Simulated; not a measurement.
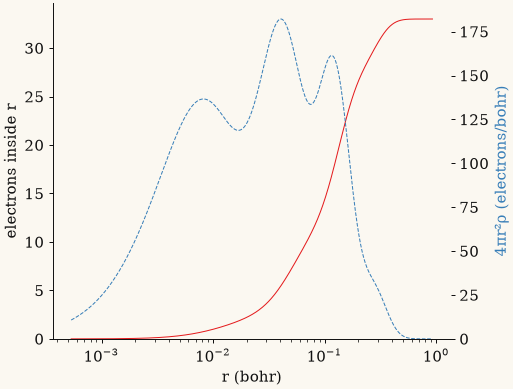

The plutonium ion Pu⁶¹⁺; electrons: [Ar] 3d10 4s2 4p3 (high spin). Computed with the in-house radial solver: scalar-relativistic Kohn-Sham, PBE, spin-polarised, spherical densities, finite nucleus.

```
Z 94
configuration [Ar] 3d10 4s2 4p3 5s0 4d0
relativity scalar-relativistic
functional pbe,pbe
spin polarised
nucleus finite rms 5.8948 fm
c 137.035999084
```

The plot shows the number of electrons inside radius r (solid) and the radial density 4πr²ρ (dashed).

**Read the plot.**

The count levels off at 33 electrons. Half of them lie within 0.113 bohr, 90 % within 0.272 bohr and 99 % within 0.431 bohr. The radial density has minima at 0.0168 and 0.0749 bohr, where the count stands at 1.8 and 10.8; these part the shells that the density resolves.

Cost: the run behind this took 0.24 s of wall time on one thread (processor not recorded).
